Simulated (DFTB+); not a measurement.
**Geometry relaxation, with input and output: CH₇BSSi (part 1 of 5)**

The run: geometry relaxation of CH₇BSSi, SMILES B[SiH](C)S. Method and program: GFN2-xTB, R-SCC, dispersion built in (DFTB+ 25.1).

The run did not end well. The geometry comes from this level: GFN2-xTB.

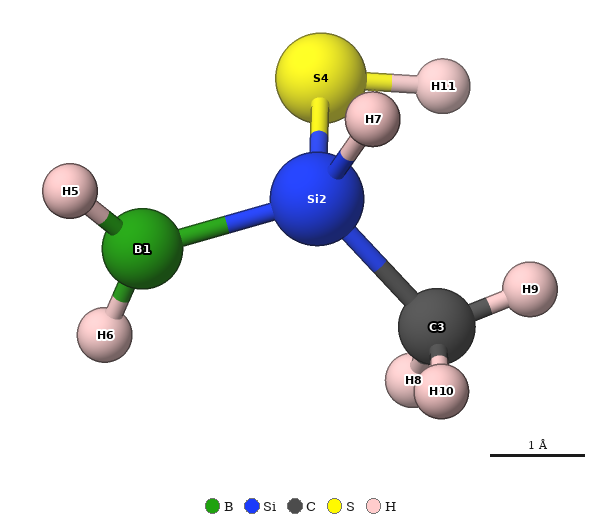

Fig. 1: The structure as given in the input (ball-and-stick view, seen at a tilt; atoms are numbered from 1 in the order of the input).

The input (dftb_in.hsd):
```
Geometry = {
  TypeNames = {
    "B" "Si" "C" "S" "H"
  }
  TypesAndCoordinates [Angstrom] = {
    1 -0.676960 1.880800 -0.344820
    2 0.163230 0.131970 -0.542140
    3 0.817990 -0.706850 1.043760
    4 -1.497000 -1.131740 -1.230140
    5 -0.699430 2.646850 -1.227150
    5 -1.224720 2.189480 0.640900
    5 1.197320 -0.096110 -1.567410
    5 0.046620 -0.763390 1.807870
    5 1.169160 -1.718330 0.856560
    5 1.649740 -0.145040 1.458380
    5 -0.945960 -2.287650 -0.895810
  }
}

Driver = GeometryOptimisation {
  Optimiser = Rational {}
  MaxSteps = 200
  Convergence = {
    GradElem = 1e-05
  }
  AppendGeometries = Yes
}

Hamiltonian = xTB {
  Method = "GFN2-xTB"
  Charge = 0
  SCCTolerance = 1e-08
}

Analysis = {
  PrintForces = Yes
}

Options = {
  WriteResultsTag = Yes
}

ParserOptions = {
  ParserVersion = 14
}
```

Launch command:
```bash
dftb+ > dftb.out
```

Output:
```
|  DFTB+ development version (commit: a23bfb2)

Reading input file 'dftb_in.hsd'
Parser version: 14

--------------------------------------------------------------------------------

Processed input in HSD format written to 'dftb_pin.hsd'

Starting initialization...
--------------------------------------------------------------------------------
OpenMP threads:              1
Chosen random seed:          1762777841
Current stacksize:           unlimited
Mode:                        Geometry optimisation relaxation
Self consistent charges:     Yes
SCC-tolerance:                 0.100000E-07
Max. scc iterations:                    100
Shell resolved Hubbard:      Yes
Spin polarisation:           No
Nr. of up electrons:            12.000000
Nr. of down electrons:          12.000000
Periodic boundaries:         No
Electronic solver:           Relatively robust
Mixer:                       Broyden mixer
Mixing parameter:                  0.200000
Nr. of chrg. vec. in memory:            100
Max. SCC-cycles:                        100
Max. nr. of geometry steps:             200
tblite library version:      0.3.0
-> parametrization:          GFN2-xTB
-> repulsion:                Yes
-> dispersion:               Yes
-> halogen bonding:          No
-> electrostatics:           Yes
   -> isotropic:             Yes
   -> anisotropic:           Yes
   -> third-order:           Yes
Electronic temperature:              0.950045E-03 H      0.258520E-01 eV
Initial charges:             Set automatically (system chrg:   0.000E+00)
Included shells:             B:  s, p
                            Si:  s, p, d
                             C:  s, p
                             S:  s, p, d
                             H:  s
Extra options:
                             Mulliken analysis
                             Force calculation
Force type                   original

--------------------------------------------------------------------------------

***  Geometry step: 0

 iSCC Total electronic   Diff electronic      SCC error
    1   -0.11841559E+02    0.00000000E+00    0.12086177E+01
    2   -0.11988525E+02   -0.11841559E+02    0.95613111E+00
    3   -0.12002371E+02   -0.14696592E+00    0.46133265E+00
    4   -0.12016935E+02   -0.13846560E-01    0.28368613E+00
    5   -0.12016773E+02   -0.14563558E-01    0.14256593E+00
    6   -0.12019735E+02    0.16177212E-03    0.11122816E+00
    7   -0.12021545E+02   -0.29623270E-02    0.63709990E-01
    8   -0.12021888E+02   -0.18100241E-02    0.39178462E-01
    9   -0.12022192E+02   -0.34242899E-03    0.16998964E-01
   10   -0.12022254E+02   -0.30453232E-03    0.43833725E-02
   11   -0.12022244E+02   -0.61790660E-04    0.23509357E-02
   12   -0.12022235E+02    0.10296407E-04    0.91692571E-03
   13   -0.12022233E+02    0.91647079E-05    0.78676017E-03
   14   -0.12022233E+02    0.19585106E-05    0.23489950E-03
   15   -0.12022233E+02   -0.24295789E-06    0.82161167E-04
   16   -0.12022233E+02    0.33667325E-06    0.44747824E-04
   17   -0.12022233E+02    0.48581070E-07    0.80918338E-05
   18   -0.12022233E+02   -0.74892743E-07    0.20590460E-04
   19   -0.12022233E+02   -0.44299352E-07    0.23550677E-05
   20   -0.12022233E+02    0.72670225E-09    0.91384203E-06
   21   -0.12022233E+02    0.12061992E-07    0.13909221E-05
   22   -0.12022233E+02    0.14219879E-08    0.17293826E-06
   23   -0.12022233E+02    0.99459996E-09    0.60005004E-07
   24   -0.12022233E+02   -0.13764403E-08    0.24431611E-07
   25   -0.12022233E+02   -0.32805758E-10    0.84662422E-08

Total Energy:                      -11.9084683720 H         -324.0459 eV
Extrapolated to 0K:                -11.9084683720 H         -324.0459 eV
Total Mermin free energy:          -11.9084683720 H         -324.0459 eV
Force related energy:              -11.9084683720 H         -324.0459 eV

total energy  -1.1908468E+01 H       energy change -1.1908468E+01 H
gradient norm  2.7432601E-04 H/a0    max. gradient  1.5645572E-04 H/a0
step length    0.0000000E+00 a0      max. step      0.0000000E+00 a0

--------------------------------------------------------------------------------

***  Geometry step: 1

 iSCC Total electronic   Diff electronic      SCC error
    1   -0.12022230E+02    0.00000000E+00    0.17670252E-03
    2   -0.12022229E+02    0.30574126E-05    0.15070821E-03
    3   -0.12022228E+02    0.26487040E-06    0.30783611E-04
    4   -0.12022228E+02    0.88493193E-06    0.11173526E-04
    5   -0.12022228E+02    0.82356925E-07    0.82315533E-05
    6   -0.12022228E+02    0.13298633E-07    0.25719942E-05
    7   -0.12022228E+02    0.10946858E-07    0.80706145E-06
    8   -0.12022228E+02    0.24085391E-08    0.28716690E-06
    9   -0.12022228E+02   -0.54086691E-09    0.80546032E-07
   10   -0.12022228E+02   -0.86822283E-09    0.57340461E-07
   11   -0.12022228E+02   -0.24925839E-10    0.14601214E-07
   12   -0.12022228E+02    0.69166006E-10    0.27280656E-08

Total Energy:                      -11.9084684418 H         -324.0459 eV
Extrapolated to 0K:                -11.9084684418 H         -324.0459 eV
Total Mermin free energy:          -11.9084684418 H         -324.0459 eV
Force related energy:              -11.9084684418 H         -324.0459 eV

total energy  -1.1908468E+01 H       energy change -6.9746198E-08 H
gradient norm  2.3861365E-04 H/a0    max. gradient  1.3433236E-04 H/a0
step length    2.7432601E-04 a0      max. step      1.5645572E-04 a0

--------------------------------------------------------------------------------

***  Geometry step: 2

 iSCC Total electronic   Diff electronic      SCC error
    1   -0.12022208E+02    0.00000000E+00    0.11122306E-02
    2   -0.12022206E+02    0.20486327E-04    0.95080021E-03
    3   -0.12022200E+02    0.18786173E-05    0.19585495E-03
    4   -0.12022199E+02    0.62095571E-05    0.89066991E-04
    5   -0.12022199E+02    0.60362052E-06    0.64090230E-04
    6   -0.12022199E+02    0.98362609E-07    0.19427387E-04
    7   -0.12022199E+02    0.40799618E-07    0.85871658E-05
    8   -0.12022199E+02    0.15125838E-07    0.36703275E-05
    9   -0.12022199E+02   -0.82822282E-08    0.22359668E-05
   10   -0.12022199E+02   -0.35433949E-08    0.58689106E-06
   11   -0.12022199E+02   -0.26680791E-08    0.23092192E-06
   12   -0.12022199E+02    0.20898430E-08    0.53691446E-07
   13   -0.12022199E+02    0.20323476E-09    0.13484308E-07
   14   -0.12022199E+02    0.13184831E-09    0.66430076E-08

Total Energy:                      -11.9084687095 H         -324.0459 eV
Extrapolated to 0K:                -11.9084687095 H         -324.0459 eV
Total Mermin free energy:          -11.9084687095 H         -324.0459 eV
Force related energy:              -11.9084687095 H         -324.0459 eV

total energy  -1.1908469E+01 H       energy change -2.6775649E-07 H
gradient norm  2.1437462E-04 H/a0    max. gradient  9.7940789E-05 H/a0
step length    1.9766883E-03 a0      max. step      1.1062743E-03 a0

--------------------------------------------------------------------------------

***  Geometry step: 3

 iSCC Total electronic   Diff electronic      SCC error
    1   -0.12022200E+02    0.00000000E+00    0.94251017E-04
    2   -0.12022200E+02   -0.83011034E-06    0.84337600E-04
    3   -0.12022200E+02    0.10626419E-07    0.34276731E-04
    4   -0.12022200E+02    0.10255157E-07    0.15479658E-04
    5   -0.12022200E+02   -0.39395713E-07    0.34758041E-05
    6   -0.12022200E+02    0.23501840E-07    0.15786164E-05
    7   -0.12022200E+02    0.45381814E-08    0.74233576E-06
    8   -0.12022200E+02    0.27019098E-09    0.40170793E-06
    9   -0.12022200E+02    0.21092870E-08    0.11727934E-06
   10   -0.12022200E+02    0.81726803E-09    0.79864819E-07
   11   -0.12022200E+02    0.11172929E-09    0.24035551E-07
   12   -0.12022200E+02    0.17293367E-09    0.84811345E-08

Total Energy:                      -11.9084687399 H         -324.0459 eV
Extrapolated to 0K:                -11.9084687399 H         -324.0459 eV
Total Mermin free energy:          -11.9084687399 H         -324.0459 eV
Force related energy:              -11.9084687399 H         -324.0459 eV

total energy  -1.1908469E+01 H       energy change -3.0389053E-08 H
gradient norm  1.6057270E-04 H/a0    max. gradient  7.7062098E-05 H/a0
step length    1.6483703E-04 a0      max. step      7.7228875E-05 a0

--------------------------------------------------------------------------------

***  Geometry step: 4

 iSCC Total electronic   Diff electronic      SCC error
    1   -0.12022198E+02    0.00000000E+00    0.63603839E-03
    2   -0.12022197E+02    0.20277145E-05    0.52519875E-03
    3   -0.12022195E+02    0.67738891E-06    0.19784520E-03
    4   -0.12022195E+02    0.23007814E-05    0.11608930E-03
    5   -0.12022195E+02    0.85182675E-07    0.47626163E-04
    6   -0.12022195E+02    0.16008817E-07    0.13107468E-04
    7   -0.12022195E+02   -0.74261362E-08    0.77877734E-05
    8   -0.12022195E+02    0.16363549E-07    0.32006586E-05
    9   -0.12022195E+02   -0.99759667E-08    0.15317006E-05
   10   -0.12022195E+02    0.16699850E-08    0.60443378E-06
   11   -0.12022195E+02    0.28295286E-08    0.18064367E-06
   12   -0.12022195E+02    0.24655691E-08    0.60407131E-07
   13   -0.12022195E+02   -0.25858959E-09    0.14579777E-07
   14   -0.12022195E+02    0.20108182E-09    0.57341455E-08

Total Energy:                      -11.9084688255 H         -324.0459 eV
Extrapolated to 0K:                -11.9084688255 H         -324.0459 eV
Total Mermin free energy:          -11.9084688255 H         -324.0459 eV
Force related energy:              -11.9084688255 H         -324.0459 eV

total energy  -1.1908469E+01 H       energy change -8.5647248E-08 H
gradient norm  1.2227285E-04 H/a0    max. gradient  4.1990850E-05 H/a0
step length    1.1837286E-03 a0      max. step      6.0770418E-04 a0

--------------------------------------------------------------------------------

***  Geometry step: 5

 iSCC Total electronic   Diff electronic      SCC error
    1   -0.12022197E+02    0.00000000E+00    0.42460078E-04
    2   -0.12022197E+02   -0.22130702E-05    0.34637119E-04
    3   -0.12022197E+02   -0.34747679E-07    0.48944043E-05
    4   -0.12022197E+02   -0.12192334E-06    0.32171146E-05
    5   -0.12022197E+02   -0.12972912E-08    0.12647108E-05
    6   -0.12022197E+02    0.40031036E-08    0.54599286E-06
    7   -0.12022197E+02    0.42726569E-08    0.22811390E-06
    8   -0.12022197E+02    0.38193608E-08    0.16542246E-06
    9   -0.12022197E+02    0.10515944E-08    0.49385523E-07
   10   -0.12022197E+02    0.85103480E-10    0.22279521E-07
   11   -0.12022197E+02    0.35534242E-10    0.13875533E-07
   12   -0.12022197E+02   -0.10285106E-11    0.34480406E-08

Total Energy:                      -11.9084688384 H         -324.0459 eV
Extrapolated to 0K:                -11.9084688384 H         -324.0459 eV
Total Mermin free energy:          -11.9084688384 H         -324.0459 eV
Force related energy:              -11.9084688384 H         -324.0459 eV

total energy  -1.1908469E+01 H       energy change -1.2881976E-08 H
gradient norm  9.5405765E-05 H/a0    max. gradient  4.0589390E-05 H/a0
step length    1.2227285E-04 a0      max. step      4.1990850E-05 a0

--------------------------------------------------------------------------------

***  Geometry step: 6

 iSCC Total electronic   Diff electronic      SCC error
    1   -0.12022210E+02    0.00000000E+00    0.27148577E-03
    2   -0.12022210E+02   -0.13254625E-04    0.22174292E-03
    3   -0.12022211E+02   -0.18147028E-06    0.43715989E-04
    4   -0.12022211E+02   -0.70552805E-06    0.31012209E-04
    5   -0.12022211E+02   -0.16100858E-07    0.10380412E-04
    6   -0.12022211E+02    0.16785775E-07    0.42985449E-05
    7   -0.12022211E+02    0.54368710E-07    0.20882410E-05
    8   -0.12022211E+02    0.14769943E-07    0.78560894E-06
    9   -0.12022211E+02   -0.20427038E-08    0.49146446E-06
   10   -0.12022211E+02    0.47401372E-09    0.29990596E-06
   11   -0.12022211E+02    0.34987302E-09    0.61524588E-07
   12   -0.12022211E+02   -0.19285196E-09    0.16855626E-07
   13   -0.12022211E+02   -0.88819618E-10    0.89110562E-08

Total Energy:                      -11.9084688790 H         -324.0459 eV
Extrapolated to 0K:                -11.9084688790 H         -324.0459 eV
Total Mermin free energy:          -11.9084688790 H         -324.0459 eV
Force related energy:              -11.9084688790 H         -324.0459 eV

total energy  -1.1908469E+01 H       energy change -4.0572649E-08 H
gradient norm  1.1666409E-04 H/a0    max. gradient  4.2820597E-05 H/a0
step length    6.3189518E-04 a0      max. step      2.6544536E-04 a0

--------------------------------------------------------------------------------

***  Geometry step: 7

 iSCC Total electronic   Diff electronic      SCC error
    1   -0.12022213E+02    0.00000000E+00    0.29044944E-04
    2   -0.12022213E+02   -0.18143890E-05    0.23672011E-04
    3   -0.12022213E+02    0.93061097E-08    0.63739579E-05
    4   -0.12022213E+02    0.19685602E-07    0.26012174E-05
    5   -0.12022213E+02   -0.15240413E-07    0.14729976E-05
    6   -0.12022213E+02   -0.89622834E-08    0.66115156E-06
    7   -0.12022213E+02   -0.22418245E-08    0.35527972E-06
    8   -0.12022213E+02    0.29342395E-09    0.16754463E-06
    9   -0.12022213E+02   -0.18110491E-09    0.52508198E-07
   10   -0.12022213E+02    0.29325875E-10    0.22450000E-07
   11   -0.12022213E+02    0.60740746E-10    0.11515395E-07
   12   -0.12022213E+02    0.40028425E-10    0.23576737E-08

Total Energy:                      -11.9084688900 H         -324.0459 eV
Extrapolated to 0K:                -11.9084688900 H         -324.0459 eV
Total Mermin free energy:          -11.9084688900 H         -324.0459 eV
Force related energy:              -11.9084688900 H         -324.0459 eV

total energy  -1.1908469E+01 H       energy change -1.1038519E-08 H
gradient norm  8.2211592E-05 H/a0    max. gradient  3.4232386E-05 H/a0
step length    1.1666409E-04 a0      max. step      4.2820597E-05 a0

--------------------------------------------------------------------------------

***  Geometry step: 8

 iSCC Total electronic   Diff electronic      SCC error
    1   -0.12022214E+02    0.00000000E+00    0.30674685E-04
    2   -0.12022214E+02   -0.10819234E-05    0.24900063E-04
    3   -0.12022214E+02    0.14661390E-07    0.42219722E-05
    4   -0.12022214E+02    0.43644627E-07    0.18552619E-05
    5   -0.12022214E+02   -0.99019601E-08    0.66987136E-06
    6   -0.12022214E+02   -0.49185971E-08    0.47274518E-06
    7   -0.12022214E+02   -0.41525716E-09    0.23582829E-06
    8   -0.12022214E+02    0.42848569E-09    0.66537292E-07
    9   -0.12022214E+02   -0.32120084E-10    0.19499350E-07
   10   -0.12022214E+02   -0.99516839E-10    0.10489144E-07
   11   -0.12022214E+02    0.28444802E-10    0.41799586E-08

Total Energy:                      -11.9084688965 H         -324.0459 eV
Extrapolated to 0K:                -11.9084688965 H         -324.0459 eV
Total Mermin free energy:          -11.9084688965 H         -324.0459 eV
Force related energy:              -11.9084688965 H         -324.0459 eV

total energy  -1.1908469E+01 H       energy change -6.4593948E-09 H
gradient norm  7.6204935E-05 H/a0    max. gradient  3.4057580E-05 H/a0
step length    8.2211592E-05 a0      max. step      3.4232386E-05 a0

--------------------------------------------------------------------------------

***  Geometry step: 9

 iSCC Total electronic   Diff electronic      SCC error
    1   -0.12022215E+02    0.00000000E+00    0.30943711E-04
    2   -0.12022215E+02   -0.75026177E-06    0.25080313E-04
    3   -0.12022215E+02    0.16008579E-07    0.34897387E-05
    4   -0.12022215E+02    0.52427099E-07    0.13393905E-05
    5   -0.12022215E+02   -0.94931814E-08    0.61202235E-06
    6   -0.12022215E+02   -0.20277504E-08    0.45595168E-06
    7   -0.12022215E+02    0.44985704E-09    0.11536629E-06
    8   -0.12022215E+02    0.55637805E-09    0.57519498E-07
    9   -0.12022215E+02   -0.72549966E-10    0.20423770E-07
   10   -0.12022215E+02   -0.96115116E-10    0.97424041E-08

Total Energy:                      -11.9084689022 H         -324.0459 eV
Extrapolated to 0K:                -11.9084689022 H         -324.0459 eV
Total Mermin free energy:          -11.9084689022 H         -324.0459 eV
Force related energy:              -11.9084689022 H         -324.0459 eV

total energy  -1.1908469E+01 H       energy change -5.7265996E-09 H
gradient norm  7.4284176E-05 H/a0    max. gradient  3.3783030E-05 H/a0
step length    7.6204935E-05 a0      max. step      3.4057580E-05 a0

--------------------------------------------------------------------------------

[... 181 further geometry steps ...]
```

Time and hardware: the DFTB+ run behind this (11 atoms in its input) lasted 5.7 s of wall time on one thread of Intel Xeon Platinum 8375C (Ice Lake). The host was shared, so the time is rough.
